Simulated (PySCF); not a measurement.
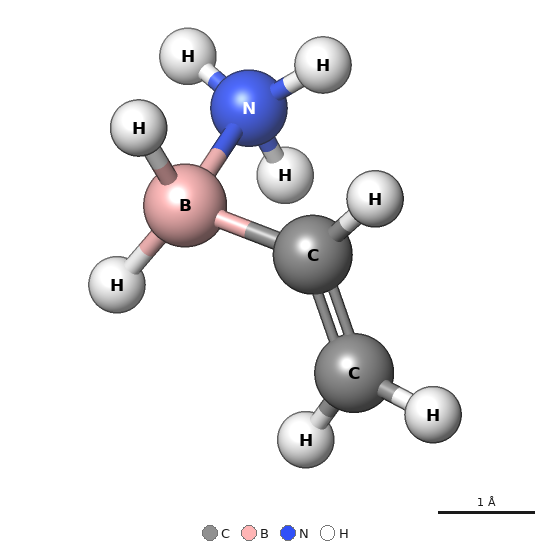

Ball-and-stick drawing of a structure.

Geometry: a frame of a GFN2-xTB molecular-dynamics simulation, not a minimum.

### Count the atoms of each element.

C2H8BN, 12 atoms: 2 carbon, 8 hydrogen, 1 boron and 1 nitrogen.

### Describe its rings.

It has no ring.

### What is its SMILES?

C=C[BH2-][NH3+]

### Name functional groups in it.

Among them: alkene, B–H bond.

### How many bonds of each kind are drawn?

3 C–H, 3 N–H, 2 B–H, 1 C–C, 1 C–B, 1 B–N.

Run time: the PBE0/pcSseg-1 NMR shielding run behind this (12 atoms in its input) needed 18 s of wall time on one thread (processor not recorded).
